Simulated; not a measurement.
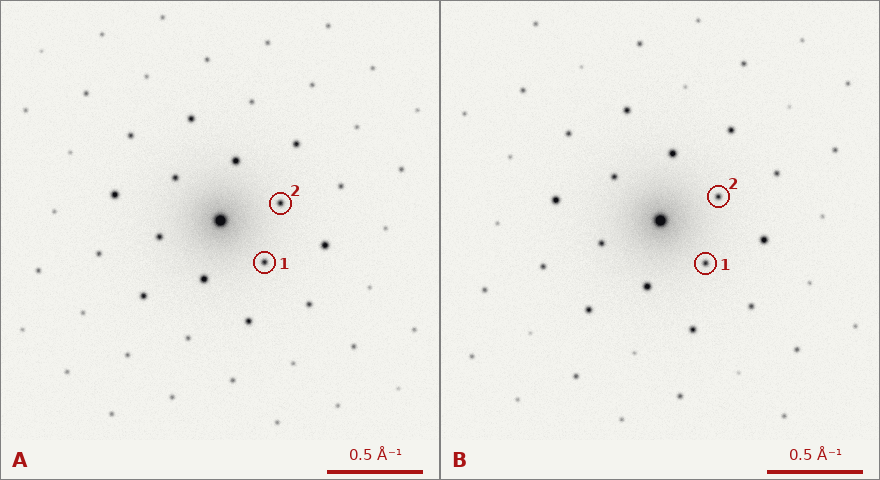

Kinematic electron diffraction patterns (120 kV, B = 0.5 Å², same scale) along [010] of the run's own cell, for the start and the end of one relaxation of Li2H3 with the program, DFT PBE, scalar-relativistic, plane waves, PAW. k mesh 12×10×12. The start is a generated model structure, and the relaxation ends in the nearest stationary point of its symmetry, not necessarily the ground state. Spot 1 is -1 0 0 and spot 2 is -1 0 1 in both.

Start structure:

```
CELL_PARAMETERS angstrom
3.49968 0.00000 0.00000
0.00000 3.88717 0.00000
-1.66694 0.00000 3.09132
ATOMIC_POSITIONS crystal
Li 0.28472 0.00000 0.38507
Li 0.94441 0.50000 0.72882
H 0.84313 0.00000 0.50887
H 0.28678 0.50000 0.39644
H 0.69921 0.00000 0.20140
```

> Which pattern belongs to the start structure, and which to the relaxed one?

A is the start: its cell gives d(1) = 3.080 Å, d(2) = 3.010 Å and an angle of 59.0°. B is the relaxed structure, with d(1) = 3.009 Å (-2.3 %), d(2) = 3.007 Å (-0.1 %) and 65.2°.

> Name reflections whose intensity changes strongly on relaxation.

1 0 -3 goes from 4.8 to 11 % of the strongest spot.

> Summarise the relaxation behind the change.

The volume changed by -6.2 % to 7.89 Å³ an atom; with the mean shift removed, the atoms moved by up to 0.16 Å relative to the cell; the space group went from Pm (No. 6) to Amm2 (No. 38); the free energy fell by 3.7 meV an atom. Relaxed cell: a = 3.570 Å, b = 3.956 Å, c = 3.314 Å, α = 90.00°, β = 122.56°, γ = 90.00°.

Cost: the PBE cell relaxation behind this (5 atoms in its input) needed 6.3 min of wall time on one thread of Arm Neoverse V1, with a peak memory of 0.54 GiB. Launch command: `dft run input.yaml --threads 1 --pin off --max-ram 2560MiB --backend cpu --events-out ev --progress --plain --runs-dir out`. The host was shared with other jobs. The program was a development build.
